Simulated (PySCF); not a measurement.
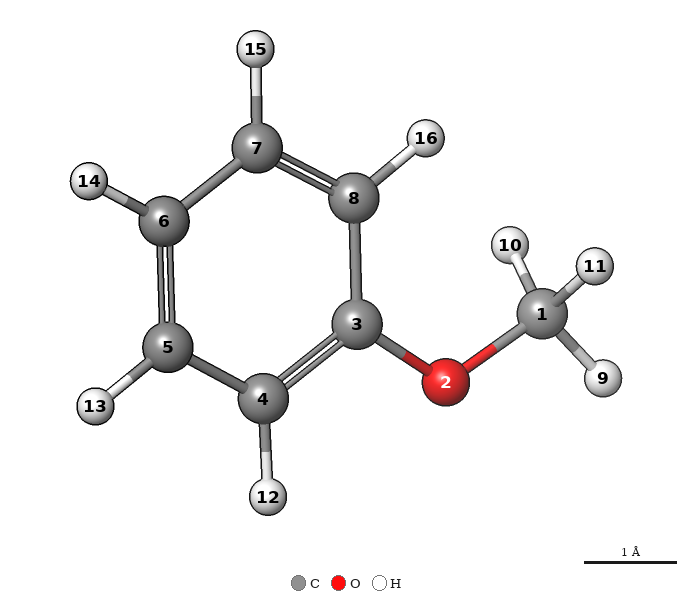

The view is orthographic, and the bar gives the scale. The geometry was computed by an optimisation with PBE0-D3(BJ)/def2-SVP. No frequency run is at hand to confirm it as a minimum.

Reconstruct the coordinates (Å) as seen: x to the right, y up, z towards the viewer, origin at the mean of the atomic positions.

```xyz
16
C7H8O
C    2.24  -0.36  -1.43
O    1.19  -1.11  -0.90
C    0.22  -0.47  -0.21
C   -0.81  -1.29   0.30
C   -1.85  -0.73   1.02
C   -1.89   0.65   1.26
C   -0.87   1.46   0.75
C    0.18   0.91   0.02
H    2.91  -1.07  -1.94
H    1.89   0.39  -2.16
H    2.82   0.16  -0.64
H   -0.76  -2.36   0.10
H   -2.64  -1.37   1.41
H   -2.71   1.09   1.82
H   -0.89   2.53   0.93
H    0.97   1.56  -0.36
```

Timing: the PBE0-D3(BJ)/def2-SVP geometry optimisation behind this (16 atoms in its input) took 34 s (wall time) on one thread (processor not recorded).
